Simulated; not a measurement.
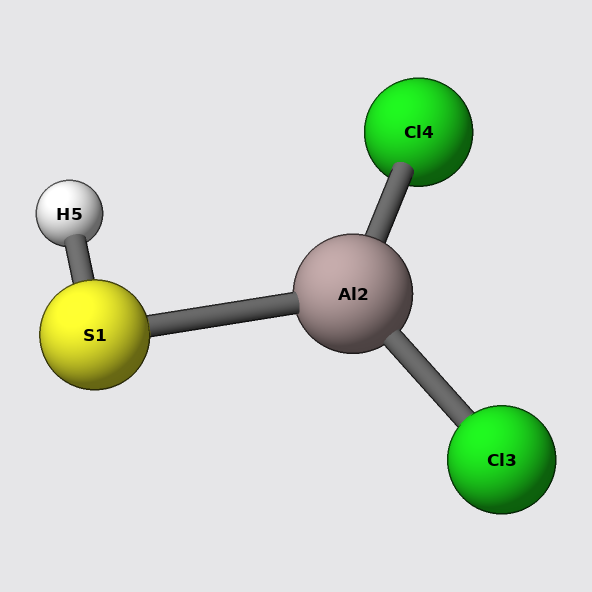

The questions are on Mulliken charges. Geometry: atoms displaced at random (about 0.12 Å) from a stationary point of PBE0-D4. Properties computed with RKS PBE-D4/def2-TZVPP.

**Which atom carries the highest charge (most positive or least negative)?**

Al2 (0.49 e).

**And the lowest?**

S1 (−0.30 e).

List the Mulliken charges.

```csv
atom,value (e)
S1,−0.30
Al2,0.49
Cl3,−0.16
Cl4,−0.16
H5,0.13
```

Mulliken values depend strongly on the basis set and can even reverse the polarity of a bond.

Time and hardware: the PBE-D4/def2-TZVPP run behind this (5 atoms in its input) took 2.3 s of wall time on 4 threads of Arm Neoverse N1. The host was shared, so the time is rough. The program was a development build.
